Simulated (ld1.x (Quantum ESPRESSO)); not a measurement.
## Run report: Cm, pseudopotential generation

- system: curium (Cm, Z = 96), core [Xe] 4f14 5d10 6s2, reference valence 5f8 6p6 6d0 7s2 7p0, valence charge 16.
- method: TM potential, LDA (PZ), scalar-relativistic, made with ld1.x (Quantum ESPRESSO) 7.5

Input file:
```
 &input
   title='Cm', zed=96., rel=1, dft='PZ', iswitch=3,
   config='[Rn] 5f8 6d0 7s2 7p0',
   nld=4, rlderiv=3.30, eminld=-4.0, emaxld=5.0, deld=0.02
 /
 &inputp
   pseudotype=2, tm=.true., lloc=1,
   nlcc=.true.,
   file_pseudopw='Cm.UPF', file_wfcaegen='ae.wfc', file_wfcncgen='nc.wfc', file_beta='beta', file_chi='chi'
 /
4
7S  1  0   2.00   0.00  3.05  3.05  0.0
6D  3  2   0.00   0.00  2.95  2.95  0.0
5F  4  3   8.00   0.00  1.45  1.45  0.0
6P  2  1   6.00   0.00  2.15  2.15  0.0
 &test
   configts(1)='5f8 6p6 6d0 7s2 7p0'
 /
```

Command:
```bash
ld1.x < Cm.in > Cm.out
```

Log:
```
     Program LD1 v.7.5
     --------------------------- All-electron run ----------------------------

     Cm
     scalar relativistic calculation

     atomic number is 96.00
     dft =PZ   lsd =0 sic =0 latt =0  beta=0.20 tr2=1.0E-14
     Exchange-correlation= PZ
                           (   1   1   0   0   0   0   0)
     mesh =1295 r(mesh) = 100.54967 a.u. xmin = -7.00 dx = 0.01250
     1 Ry =  13.60569312 eV, c = 137.03599908

     n l     nl                  e(Ry)          e(Ha)          e(eV)
     1 0     1S 1( 2.00)     -9472.9934     -4736.4967   -128886.6416
     2 0     2S 1( 2.00)     -1800.6140      -900.3070    -24498.6017
     2 1     2P 1( 6.00)     -1471.1036      -735.5518    -20015.3839
     3 0     3S 1( 2.00)      -460.7266      -230.3633     -6268.5047
     3 1     3P 1( 6.00)      -370.2833      -185.1417     -5037.9615
     4 0     4S 1( 2.00)      -120.1814       -60.0907     -1635.1517
     4 1     4P 1( 6.00)       -90.7153       -45.3576     -1234.2443
     3 2     3D 1(10.00)      -297.3042      -148.6521     -4045.0294
     5 0     5S 1( 2.00)       -27.1561       -13.5780      -369.4775
     5 1     5P 1( 6.00)       -17.8251        -8.9126      -242.5229
     4 2     4D 1(10.00)       -62.9861       -31.4931      -856.9699
     6 0     6S 1( 2.00)        -3.8871        -1.9436       -52.8872
     5 2     5D 1(10.00)        -8.5497        -4.2748      -116.3240
     4 3     4F 1(14.00)       -34.2196       -17.1098      -465.5815
     6 1     6P 1( 6.00)        -1.7263        -0.8632       -23.4878
     5 3     5F 1( 8.00)        -0.2367        -0.1183        -3.2202
     6 2     6D 1( 0.00)        -0.0895        -0.0447        -1.2177
     7 0     7S 1( 2.00)        -0.3018        -0.1509        -4.1068
     7 1     7P 1( 0.00)        -0.0718        -0.0359        -0.9762

     final scf error:  2.9E-16 reached in  34 iterations

     Etot =  -62421.016930 Ry,  -31210.508465 Ha, -849281.200772 eV

     Ekin =   74968.083301 Ry,   37484.041651 Ha, 1019992.735418 eV
     Encl = -159493.794779 Ry,  -79746.897390 Ha,-2170023.626787 eV
     Eh   =   23095.041788 Ry,   11547.520894 Ha,  314224.051227 eV
     Exc  =    -990.347240 Ry,    -495.173620 Ha,  -13474.360629 eV

     normalization and overlap integrals

     s(1S/1S) =  1.000000  <r> =   0.0128  <r2> =    0.0002  r(max) =   0.0075
     s(2S/2S) =  1.000000  <r> =   0.0537  <r2> =    0.0034  r(max) =   0.0450
     s(2P/2P) =  1.000000  <r> =   0.0507  <r2> =    0.0032  r(max) =   0.0392
     s(3S/3S) =  1.000000  <r> =   0.1386  <r2> =    0.0220  r(max) =   0.1285
     s(3P/3P) =  1.000000  <r> =   0.1439  <r2> =    0.0241  r(max) =   0.1318
     s(4S/4S) =  1.000000  <r> =   0.2988  <r2> =    0.1007  r(max) =   0.2860
     s(4P/4P) =  1.000000  <r> =   0.3240  <r2> =    0.1191  r(max) =   0.3082
     s(3D/3D) =  1.000000  <r> =   0.1312  <r2> =    0.0201  r(max) =   0.1079
     s(5S/5S) =  1.000000  <r> =   0.6125  <r2> =    0.4194  r(max) =   0.5831
     s(5P/5P) =  1.000000  <r> =   0.6926  <r2> =    0.5384  r(max) =   0.6526
     s(4D/4D) =  1.000000  <r> =   0.3353  <r2> =    0.1292  r(max) =   0.3082
     s(6S/6S) =  1.000000  <r> =   1.3545  <r2> =    2.0524  r(max) =   1.2345
     s(5D/5D) =  1.000000  <r> =   0.8062  <r2> =    0.7384  r(max) =   0.7303
     s(4F/4F) =  1.000000  <r> =   0.3276  <r2> =    0.1250  r(max) =   0.2653
     s(6P/6P) =  1.000000  <r> =   1.7162  <r2> =    3.3309  r(max) =   1.4891
     s(5F/5F) =  1.000000  <r> =   1.3051  <r2> =    2.1897  r(max) =   0.9260
     s(6D/6D) =  1.000000  <r> =   3.6860  <r2> =   17.0209  r(max) =   2.4551
     s(7S/7S) =  1.000000  <r> =   3.9769  <r2> =   17.9742  r(max) =   3.3557
     s(7P/7P) =  1.000000  <r> =   6.2017  <r2> =   44.3895  r(max) =   5.0690

     ------------------------ End of All-electron run ------------------------

     --------------------- Generating NC pseudopotential ---------------------

      Generating local pot.: lloc=1, matching radius rcloc =   2.1500

      Computing core charge for nlcc:

       r > 0.99 : true rho core
       r < 0.99 : rho core = a sin(br)/r    a=  31.62  b=   2.64

      Integrated core pseudo-charge :  17.20

      Wfc   7S  rcut= 3.036  Using Troullier-Martins method

      Wfc   6D  rcut= 2.961  Using Troullier-Martins method

      Wfc   5F  rcut= 1.434  Using Troullier-Martins method

     ------------------- End of pseudopotential generation -------------------

     --------------------------- All-electron run ----------------------------

     Cm
     scalar relativistic calculation

     atomic number is 96.00
     dft =PZ   lsd =0 sic =0 latt =0  beta=0.20 tr2=1.0E-14
     Exchange-correlation= PZ
                           (   1   1   0   0   0   0   0)
     mesh =1295 r(mesh) = 100.54967 a.u. xmin = -7.00 dx = 0.01250
     1 Ry =  13.60569312 eV, c = 137.03599908

     n l     nl                  e(Ry)          e(Ha)          e(eV)
     1 0     1S 1( 2.00)     -9472.9934     -4736.4967   -128886.6416
     2 0     2S 1( 2.00)     -1800.6140      -900.3070    -24498.6017
     2 1     2P 1( 6.00)     -1471.1036      -735.5518    -20015.3839
     3 0     3S 1( 2.00)      -460.7266      -230.3633     -6268.5047
     3 1     3P 1( 6.00)      -370.2833      -185.1417     -5037.9615
     4 0     4S 1( 2.00)      -120.1814       -60.0907     -1635.1517
     4 1     4P 1( 6.00)       -90.7153       -45.3576     -1234.2443
     3 2     3D 1(10.00)      -297.3042      -148.6521     -4045.0294
     5 0     5S 1( 2.00)       -27.1561       -13.5780      -369.4775
     5 1     5P 1( 6.00)       -17.8251        -8.9126      -242.5229
     4 2     4D 1(10.00)       -62.9861       -31.4931      -856.9699
     6 0     6S 1( 2.00)        -3.8871        -1.9436       -52.8872
     5 2     5D 1(10.00)        -8.5497        -4.2748      -116.3240
     4 3     4F 1(14.00)       -34.2196       -17.1098      -465.5815
     6 1     6P 1( 6.00)        -1.7263        -0.8632       -23.4878
     5 3     5F 1( 8.00)        -0.2367        -0.1183        -3.2202
     6 2     6D 1( 0.00)        -0.0895        -0.0447        -1.2177
     7 0     7S 1( 2.00)        -0.3018        -0.1509        -4.1068
     7 1     7P 1( 0.00)        -0.0718        -0.0359        -0.9762

     final scf error:  2.9E-16 reached in  34 iterations

     Etot =  -62421.016930 Ry,  -31210.508465 Ha, -849281.200772 eV

     Ekin =   74968.083301 Ry,   37484.041651 Ha, 1019992.735418 eV
     Encl = -159493.794779 Ry,  -79746.897390 Ha,-2170023.626787 eV
     Eh   =   23095.041788 Ry,   11547.520894 Ha,  314224.051227 eV
     Exc  =    -990.347240 Ry,    -495.173620 Ha,  -13474.360629 eV

     normalization and overlap integrals

     s(1S/1S) =  1.000000  <r> =   0.0128  <r2> =    0.0002  r(max) =   0.0075
     s(2S/2S) =  1.000000  <r> =   0.0537  <r2> =    0.0034  r(max) =   0.0450
     s(2P/2P) =  1.000000  <r> =   0.0507  <r2> =    0.0032  r(max) =   0.0392
     s(3S/3S) =  1.000000  <r> =   0.1386  <r2> =    0.0220  r(max) =   0.1285
     s(3P/3P) =  1.000000  <r> =   0.1439  <r2> =    0.0241  r(max) =   0.1318
     s(4S/4S) =  1.000000  <r> =   0.2988  <r2> =    0.1007  r(max) =   0.2860
     s(4P/4P) =  1.000000  <r> =   0.3240  <r2> =    0.1191  r(max) =   0.3082
     s(3D/3D) =  1.000000  <r> =   0.1312  <r2> =    0.0201  r(max) =   0.1079
     s(5S/5S) =  1.000000  <r> =   0.6125  <r2> =    0.4194  r(max) =   0.5831
     s(5P/5P) =  1.000000  <r> =   0.6926  <r2> =    0.5384  r(max) =   0.6526
     s(4D/4D) =  1.000000  <r> =   0.3353  <r2> =    0.1292  r(max) =   0.3082
     s(6S/6S) =  1.000000  <r> =   1.3545  <r2> =    2.0524  r(max) =   1.2345
     s(5D/5D) =  1.000000  <r> =   0.8062  <r2> =    0.7384  r(max) =   0.7303
     s(4F/4F) =  1.000000  <r> =   0.3276  <r2> =    0.1250  r(max) =   0.2653
     s(6P/6P) =  1.000000  <r> =   1.7162  <r2> =    3.3309  r(max) =   1.4891
     s(5F/5F) =  1.000000  <r> =   1.3051  <r2> =    2.1897  r(max) =   0.9260
     s(6D/6D) =  1.000000  <r> =   3.6860  <r2> =   17.0209  r(max) =   2.4551
     s(7S/7S) =  1.000000  <r> =   3.9769  <r2> =   17.9742  r(max) =   3.3557
     s(7P/7P) =  1.000000  <r> =   6.2017  <r2> =   44.3895  r(max) =   5.0690

     ------------------------ End of All-electron run ------------------------

     Computing logarithmic derivative in   3.29340

       Warning: n=1, l=0 expected 0 nodes, found 1
       Setting wfc to zero for this iteration
       (This warning will only be printed once per wavefunction)

       Warning: n=4, l=3 expected 0 nodes, found 1
       Setting wfc to zero for this iteration
       (This warning will only be printed once per wavefunction)

       Warning: n=2, l=1 expected 0 nodes, found 1
       Setting wfc to zero for this iteration
       (This warning will only be printed once per wavefunction)

 %%%%%%%%%%%%%%%%%%%%%%%%%%%%%%%%%%%%%%%%%%%%%%%%%%%%%%%%%%%%%%%%%%%%%%%%%%%%%%
     Error in routine run_pseudo (1):
     Errors in PS-KS equation
 %%%%%%%%%%%%%%%%%%%%%%%%%%%%%%%%%%%%%%%%%%%%%%%%%%%%%%%%%%%%%%%%%%%%%%%%%%%%%%

     stopping ...
```

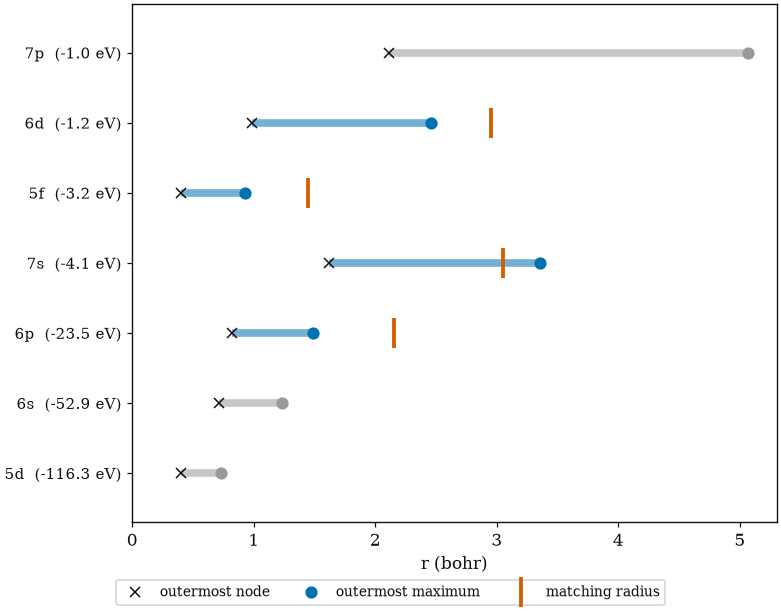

Figure 1. Outer shells of the all-electron reference atom: each bar runs from the outermost node (or the nucleus) to the outermost maximum of u(r); the tick is the radius chosen for the pseudo-wave. Shells without a tick have no pseudo-wave of their own. Levels, nodes and maxima are from ld1.x, scalar-relativistic.

- Radii against the shells: 6p: 2.15 bohr, outside the maximum; 7s: 3.05 bohr, between node and maximum; 5f: 1.45 bohr, outside the maximum; 6d: 2.95 bohr, outside the maximum.

What the run reported:

- outcome: ended with an error
- hardware: 1 CPU thread, shared host
- wall time: 2.6 s

What went wrong:

The generator stopped with the message “run_pseudo: Errors in PS-KS equation”. In words: the pseudo-atom solver did not find the valence states with the expected number of nodes, which is the usual sign of a ghost state.
